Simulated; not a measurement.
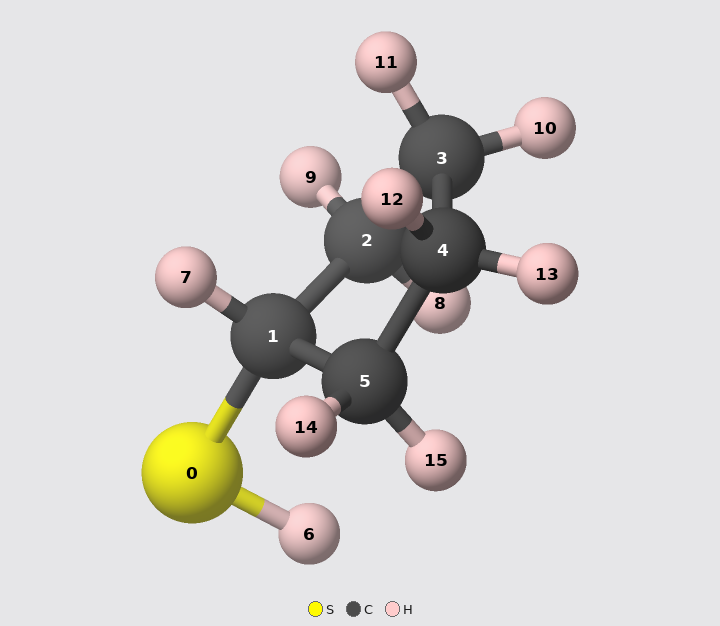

The picture shows the input geometry. Atoms are numbered from 0, in the order of the input.

The calculation was set up as follows.

```yaml
crystal:
  periodic: [false, false, false]
  atoms:
    - {symbol: S, position_ang: [0.171762, 1.124013, 2.523281]}
    - {symbol: C, position_ang: [-0.014156, 0.042754, 1.088483]}
    - {symbol: C, position_ang: [1.198514, -0.066179, 0.172768]}
    - {symbol: C, position_ang: [0.654829, -0.787790, -1.063519]}
    - {symbol: C, position_ang: [-0.858047, -0.458415, -1.112131]}
    - {symbol: C, position_ang: [-1.140389, 0.400960, 0.126088]}
    - {symbol: H, position_ang: [0.408597, 2.251201, 1.830544]}
    - {symbol: H, position_ang: [-0.217494, -0.937614, 1.535720]}
    - {symbol: H, position_ang: [1.532887, 0.944032, -0.086579]}
    - {symbol: H, position_ang: [2.040330, -0.575076, 0.644278]}
    - {symbol: H, position_ang: [1.174831, -0.482351, -1.973067]}
    - {symbol: H, position_ang: [0.803315, -1.865800, -0.965713]}
    - {symbol: H, position_ang: [-1.447516, -1.377467, -1.082068]}
    - {symbol: H, position_ang: [-1.136540, 0.060091, -2.031168]}
    - {symbol: H, position_ang: [-2.129644, 0.239430, 0.556392]}
    - {symbol: H, position_ang: [-1.064178, 1.465410, -0.119108]}
basis:
  gaussian: {orbitals: def2-SVP}
hamiltonian: {xc: {name: revPBE}, dispersion: d3bj}
md: {timestep: 1 fs, n_steps: 20, ensemble: nvt_nose_hoover, temperature: 1000, initial_velocities: maxwell_boltzmann, seed: 744}
```

Command:

```sh
dft run in.yaml --threads 2 --pin off --events-out ev --progress --plain --max-ram 32768MiB --backend cpu
```

What the program printed (its end):

```
mean field -16171.96559098 eV, -594.3087737167 hartree, gradient 1.3e-5 eV, S^2 0.000000; 1 other end points of the search recorded, 0 dependent functions left out
the calculation of the forces begins
reference -16171.96563375 eV, -594.3087752882 hartree; 28, 28 occupied and 110, 110 virtual orbitals, 1575 factors
md step    20: t =    20.00 fs  T =   546.3 K  F+E_penalty+E_count = -16172.99531402 eV  E_kin = 0.988521 eV  conserved = -16172.02447361 eV  (50 SCF iters, 3 dispersion substeps)
Total energy: -16172.99535678 eV, -594.3466169118 hartree
Atom 0 at     0.159179     1.137645     2.599076 Å, force     0.131569    -0.090198    -0.617445 eV/Å
Atom 1 at     0.029908     0.049860     1.075971 Å, force    -0.554243     0.250873    -0.737540 eV/Å
Atom 2 at     1.228374    -0.070619     0.096871 Å, force    -2.660997     1.881362    -0.787295 eV/Å
Atom 3 at     0.691586    -0.898880    -1.112113 Å, force    -1.965857     0.731258     1.631142 eV/Å
Atom 4 at    -0.883660    -0.460533    -1.141976 Å, force     0.287536    -0.566899    -0.807852 eV/Å
Atom 5 at    -1.155299     0.465470     0.113033 Å, force     1.265374    -1.605606     0.057059 eV/Å
Atom 6 at     0.022643     2.374690     1.987518 Å, force     0.079790    -0.578794     0.027993 eV/Å
Atom 7 at    -0.172754    -0.980040     1.468683 Å, force    -0.209769     0.384926     0.199294 eV/Å
Atom 8 at     1.367943     1.036250    -0.143203 Å, force     0.549894    -1.047994    -0.397690 eV/Å
Atom 9 at     2.045993    -0.459203     0.584862 Å, force     2.732849    -1.058216     1.265158 eV/Å
Atom 10 at     1.104136    -0.542390    -2.029826 Å, force     0.929956    -0.018139    -1.149783 eV/Å
Atom 11 at     0.694320    -2.035673    -1.025696 Å, force     0.580244     1.098675     0.094751 eV/Å
Atom 12 at    -1.347428    -1.464638    -1.053230 Å, force    -0.769471     0.406947    -0.200659 eV/Å
Atom 13 at    -1.090825     0.006909    -2.201931 Å, force    -0.132538    -0.618200     1.858227 eV/Å
Atom 14 at    -2.048427     0.447144     0.764196 Å, force    -0.578245    -0.393718    -0.743501 eV/Å
Atom 15 at    -1.046792     1.453730    -0.309172 Å, force     0.313906     1.223724     0.308140 eV/Å
Dipole moment:    -0.023892    -0.023748    -0.326921 e Å
```

The run converged.

Cost: the calculation behind this (16 atoms in its input) took 78 s of wall time on 2 threads of AMD EPYC 7R13. The host was shared, and the program was a development build.
